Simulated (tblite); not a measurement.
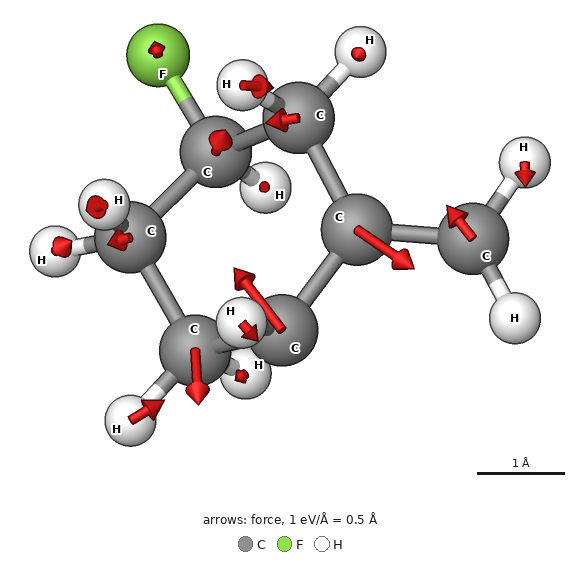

Starting geometry of C7H10F (multiplicity 2) with the computed forces as red arrows. Style: ball-and-stick. Shown at a tilt.

These are results of GFN2-xTB geometry optimisation, gas phase (tblite 0.8.0), not measurements. 

Q: What follows when this structure is relaxed?

A: It isn't relaxed: the largest force vector, on a C atom, is 2.05 eV/Å. The final displacements have little in common with the starting forces (cosine between the two patterns 0.17). The largest move after the best rigid fit is that of an H atom, 1.80 Å. Largest moves by element: H 1.80 Å, C 0.50 Å, F 0.11 Å. Some distances before and after: C–C 1.489 → 1.382 Å, C–C 1.526 → 1.487 Å, C–C 1.339 → 1.374 Å, C–H 1.123 → 1.094 Å. Among the angles between lasting bonds that change: C–C–C 108.3° → 124.7°, C–C–C 104.8° → 111.6°, C–C–C 106.9° → 112.4°. Over 91 geometry steps the energy falls by 28.1 kcal/mol. The run took 0.45 s on 1 thread of Arm Neoverse V2, on a shared host.
